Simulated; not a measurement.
HfNH3Cl2F: several calculations on one system

**1. Relaxation**

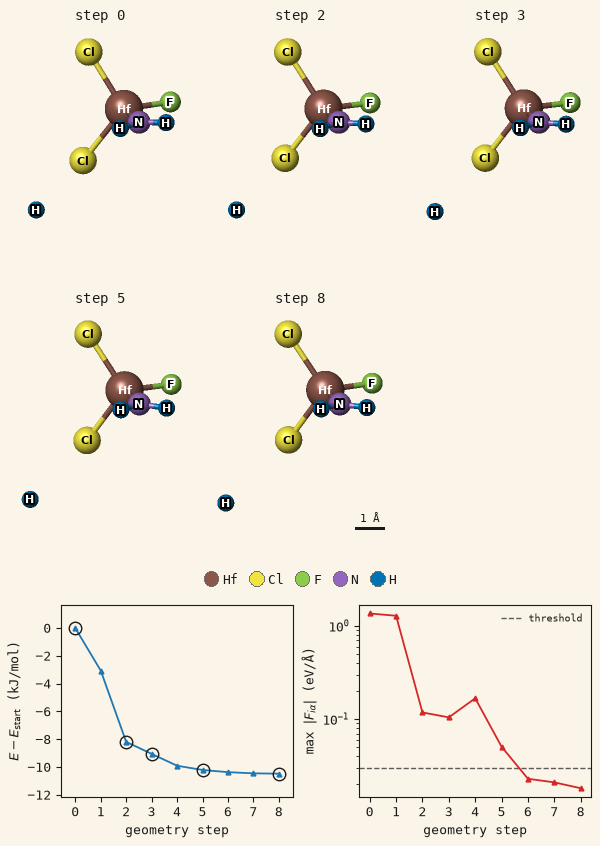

Frames of a relaxation of HfNH3Cl2F (multiplicity 2), marked on the history of the run. The picture is a ball-and-stick view, seen from a free direction.

The run was meant to prepare an end point of a later path (reaction) calculation, from a guessed geometry; whether the relaxed structure still is that end point isn't judged here.

These are results of an electronic-structure code, UKS PBE-D4/def2-SVP, not measurements. Set-up: collinear spin; force threshold 0.03 eV/Å; at most 50 steps.

> What happens along the run?

An H atom moves most after the best rigid fit: 0.54 Å. Largest moves by element: H 0.54 Å, Cl 0.23 Å, F 0.11 Å, Hf 0.09 Å, N 0.06 Å. Some distances before and after: Cl–Hf 2.479 → 2.367 Å, Cl–Hf 2.362 → 2.367 Å. Among the angles between lasting bonds that change: Cl–Hf–F 115.0° → 112.6°, Cl–Hf–F 111.2° → 113.3°. Over 8 geometry steps the energy falls by 10.5 kJ/mol. The largest force component goes from 1.4 to 0.018 eV/Å. From step 0 to 2: a Cl atom moves most (0.12 Å), energy −8.19 kJ/mol. From step 2 to 3: an H atom moves most (0.09 Å), energy −0.86 kJ/mol. From step 3 to 5: an H atom moves most (0.26 Å), energy −1.16 kJ/mol. From step 5 to 8: an H atom moves most (0.21 Å), energy −0.27 kJ/mol.

Limits of the set-up: the start holds two separate molecules, 2.6 Å apart at their closest, whose relative position is a soft coordinate.

**2. Relaxation**

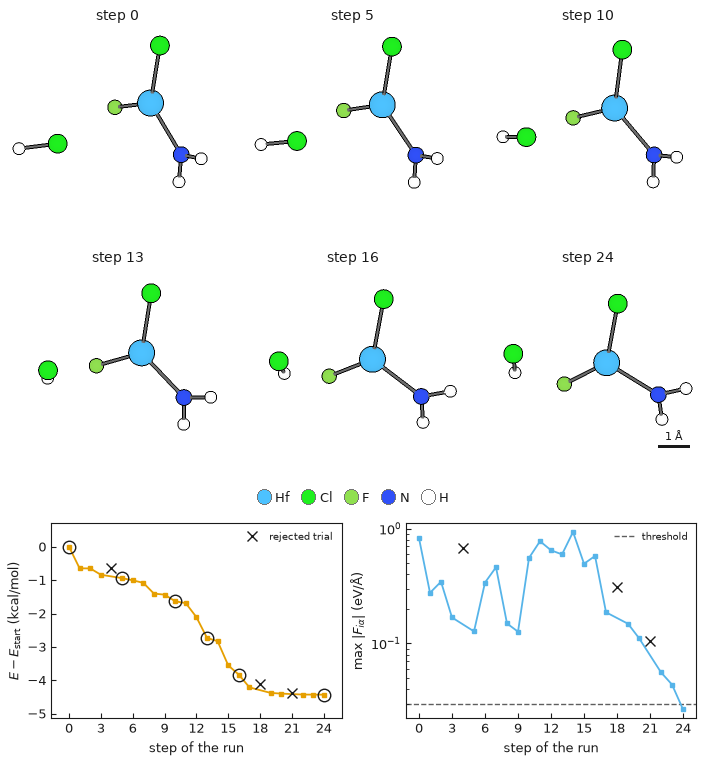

Frames of a relaxation of HfNH₃Cl₂F (multiplicity 2), marked on the history of the run. Style: ball-and-stick. Shown face on.

The run was meant to prepare an end point of a later path (reaction) calculation, from a guessed geometry; whether the relaxed structure still is that end point isn't judged here.

These are results of UKS PBE-D4/def2-SVP, not measurements. Settings: collinear spin; force threshold 0.03 eV/Å; at most 50 steps.

What happens along the run?

Answer. The atom that moves furthest after the best rigid fit is the F atom (1.58 Å). By element the largest moves are F 1.58 Å, H 1.31 Å, Cl 1.15 Å, Hf 0.91 Å, N 0.30 Å. Near-neighbour distances that change, for instance: H–Hf 4.735 → 3.023 Å, Cl–Hf 3.718 → 3.261 Å, F–Hf 1.921 → 1.953 Å, Cl–H 1.341 → 1.310 Å. Among the angles between lasting bonds that change: Cl–Hf–F 127.3° → 137.6°, Cl–Hf–N 118.1° → 111.6°, F–Hf–N 114.5° → 109.5°. After 21 accepted moves (24 points after the start) the energy has fallen by 4.43 kcal/mol. Largest force component: 0.83 eV/Å at the start, 0.027 eV/Å at the end. The line search rejected the trial steps at points 4, 18, 21 of the run, counted from 0. Cost: 57 s on 4 threads of Arm Neoverse V2, with other jobs on the host, peak memory 0.22 GiB. From step 0 to 5: an H atom moves most (0.33 Å), energy −0.94 kcal/mol. From step 5 to 10: an H atom moves most (0.47 Å), energy −0.69 kcal/mol. From step 10 to 13: an H atom moves most (0.54 Å), energy −1.10 kcal/mol. From step 13 to 16: Cl and F atoms move most (0.38 Å), energy −1.10 kcal/mol. From step 16 to 24: a Cl atom moves most (0.29 Å), energy −0.60 kcal/mol.

```json
{"step": "0", "E − E(0), kcal/mol": "0.00", "largest force component, eV/Å": "0.8262", "note": ""}
{"step": "1", "E − E(0), kcal/mol": "-0.65", "largest force component, eV/Å": "0.2765", "note": ""}
{"step": "2", "E − E(0), kcal/mol": "-0.65", "largest force component, eV/Å": "0.3453", "note": ""}
{"step": "3", "E − E(0), kcal/mol": "-0.84", "largest force component, eV/Å": "0.1685", "note": ""}
{"step": "4", "E − E(0), kcal/mol": "-0.63", "largest force component, eV/Å": "0.6732", "note": "rejected"}
{"step": "5", "E − E(0), kcal/mol": "-0.94", "largest force component, eV/Å": "0.1275", "note": ""}
{"step": "6", "E − E(0), kcal/mol": "-1.01", "largest force component, eV/Å": "0.3394", "note": ""}
{"step": "7", "E − E(0), kcal/mol": "-1.08", "largest force component, eV/Å": "0.4614", "note": ""}
{"step": "8", "E − E(0), kcal/mol": "-1.40", "largest force component, eV/Å": "0.1494", "note": ""}
{"step": "9", "E − E(0), kcal/mol": "-1.43", "largest force component, eV/Å": "0.1267", "note": ""}
{"step": "10", "E − E(0), kcal/mol": "-1.63", "largest force component, eV/Å": "0.5566", "note": ""}
{"step": "11", "E − E(0), kcal/mol": "-1.69", "largest force component, eV/Å": "0.7780", "note": ""}
{"step": "12", "E − E(0), kcal/mol": "-2.11", "largest force component, eV/Å": "0.6483", "note": ""}
{"step": "13", "E − E(0), kcal/mol": "-2.73", "largest force component, eV/Å": "0.5971", "note": ""}
{"step": "14", "E − E(0), kcal/mol": "-2.83", "largest force component, eV/Å": "0.9365", "note": ""}
{"step": "15", "E − E(0), kcal/mol": "-3.55", "largest force component, eV/Å": "0.4950", "note": ""}
{"step": "16", "E − E(0), kcal/mol": "-3.83", "largest force component, eV/Å": "0.5786", "note": ""}
{"step": "17", "E − E(0), kcal/mol": "-4.21", "largest force component, eV/Å": "0.1869", "note": ""}
{"step": "18", "E − E(0), kcal/mol": "-4.11", "largest force component, eV/Å": "0.3074", "note": "rejected"}
{"step": "19", "E − E(0), kcal/mol": "-4.38", "largest force component, eV/Å": "0.1485", "note": ""}
{"step": "20", "E − E(0), kcal/mol": "-4.40", "largest force component, eV/Å": "0.1113", "note": ""}
{"step": "21", "E − E(0), kcal/mol": "-4.39", "largest force component, eV/Å": "0.1044", "note": "rejected"}
{"step": "22", "E − E(0), kcal/mol": "-4.43", "largest force component, eV/Å": "0.0560", "note": ""}
{"step": "23", "E − E(0), kcal/mol": "-4.43", "largest force component, eV/Å": "0.0438", "note": ""}
{"step": "24", "E − E(0), kcal/mol": "-4.43", "largest force component, eV/Å": "0.0266", "note": ""}
```

Limits of the set-up: the start holds two separate molecules, 3.7 Å apart at their closest, whose relative position is a soft coordinate.

**3. Path**

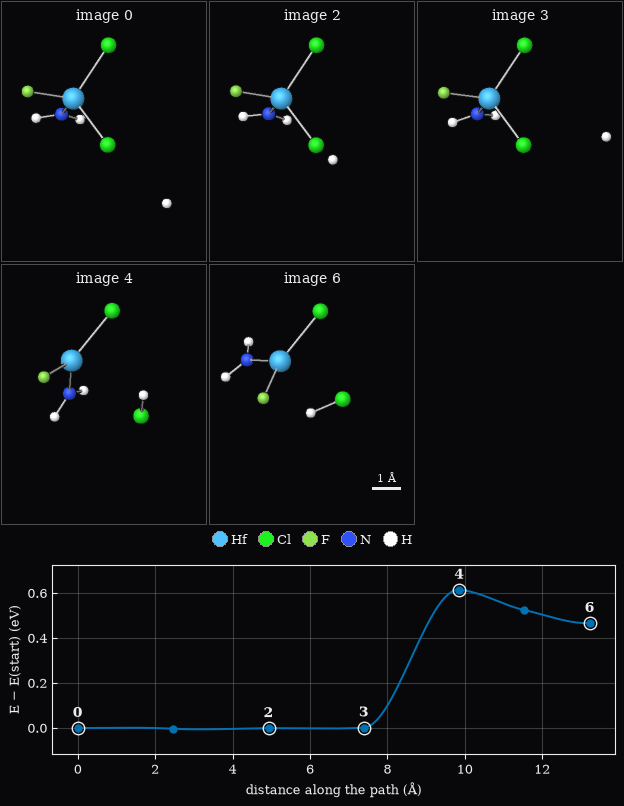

A nudged-elastic-band calculation for HfNH3Cl2F (multiplicity 2), made up at the start of HfNH2Cl2F and H. Images are numbered from 0 (start) to 6 (end). A ball-and-stick model, seen from a free direction.

Theory: UKS PBE-D4/def2-SVP. Run with 5 movable images; climbing image; force threshold 0.05 eV/Å; iteration limit 60; starting path through a guess of the saddle point.

**What happens along the path, and what is the barrier?**

Breaking: Cl–Hf (2.37 → 3.26 Å). Forming: Cl–H (3.33 → 1.31 Å). The highest point, image 4, lies 0.61 eV above the start and 0.15 eV above the end; the end is at +0.47 eV relative to the start. The band is converged. At the top, the vibrational analysis gives one imaginary mode (38i cm⁻¹), as a transition state must have.

Limits of the set-up: the start holds two separate molecules, 3.3 Å apart at their closest, whose relative position is a soft coordinate.
